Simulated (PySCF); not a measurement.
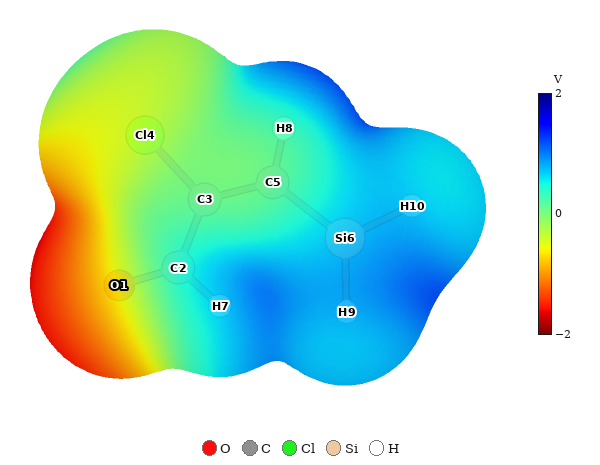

*C3H4ClOSi (SMILES O=C/C(Cl)=C\[SiH2]) (doublet). The molecular electrostatic potential painted on the density surface at 0.001 e/bohr³, seen across its widest extent; red is negative and blue positive.*

Geometry: GFN2-xTB.

All numbers below come from UKS B3LYP, pcH-1 on C Cl H O Si, non-relativistic, mean-field spin-orbit, GIAO (PySCF 2.14.0, density-fitted response routines).

```xyz
10

O    -2.4101   -1.5394    0.2211
C    -1.3145   -1.0212    0.1311
C    -1.0173    0.3741    0.0284
Cl   -2.3723    1.4471    0.0342
C     0.2542    0.9037   -0.0741
Si    1.8331    0.0335   -0.0994
H    -0.3868   -1.6389    0.1203
H     0.3057    1.9846   -0.1479
H     2.0888   -1.3919   -0.0169
H     3.0282    0.8532   -0.2191
```

### Where is the surface potential most negative and most positive?

The most negative region (about −1.6 V, or −37 kcal/mol for a unit charge) lies over O1, the most positive (about +1.2 V, or +28 kcal/mol for a unit charge) over Si6 and H8. Cl4 shows a σ-hole: about +0.2 V at the tip opposite its bond, against about −0.5 V, or −12 kcal/mol for a unit charge on its flanks. O1 is a likely acceptor of a hydrogen bond.

Cost: the PySCF run behind this (10 atoms in its input) took 39 s (wall time) on one thread of Arm Neoverse V2, with a peak memory of 0.7 GiB. The host was shared, so the time is rough.
